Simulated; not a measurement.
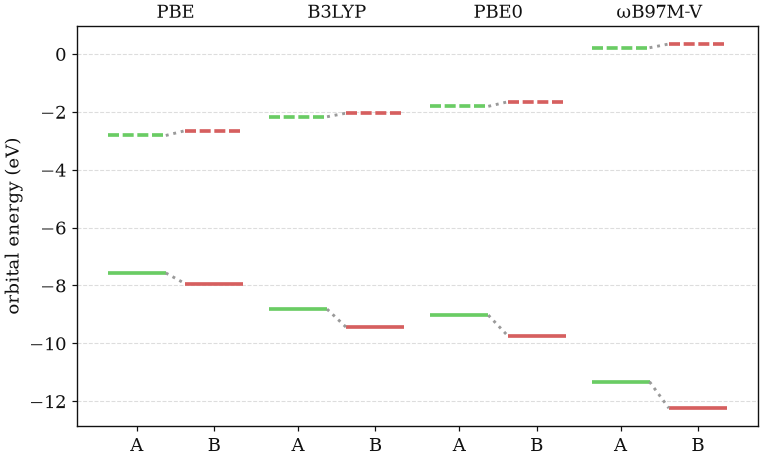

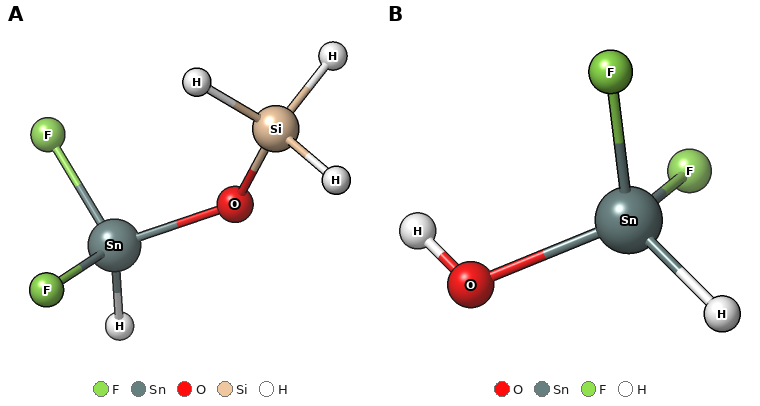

One change: A, SnSiH₄OF₂ (SMILES [F][SnH]([F])[O][SiH3]), becomes B, SnH₂OF₂ (SMILES [OH][SnH]([F])[F]). SiH₃ on O is replaced by H. HOMO (solid) and LUMO (dashed) computed in def2-TZVPP at PBE0-D4/def2-TZVP geometries, both minima by their frequencies, gas phase. Empty levels above zero depend strongly on the basis.

What does the change do to HOMO and LUMO?

PBE: the HOMO falls by 0.37 eV, the LUMO rises by 0.17 eV, and the separation goes from 4.75 to 5.29 eV. B3LYP: the HOMO falls by 0.63 eV, the LUMO rises by 0.13 eV, and the separation goes from 6.65 to 7.41 eV. PBE0: the HOMO falls by 0.71 eV, the LUMO rises by 0.16 eV, and the separation goes from 7.22 to 8.08 eV. ωB97M-V: the HOMO falls by 0.91 eV, the LUMO rises by 0.13 eV, and the separation goes from 11.54 to 12.59 eV.

Do the functionals agree on the effect?

They agree on the direction for both levels; the HOMO shift lies between −0.91 and −0.37 eV and the LUMO shift between 0.13 and 0.17 eV, while the separations themselves differ by up to 7.3 eV between functionals.

Known limits of this run: core potentials past krypton; spin-orbit coupling is left out, and with Sn it can shift these values; one conformer of each flexible molecule.
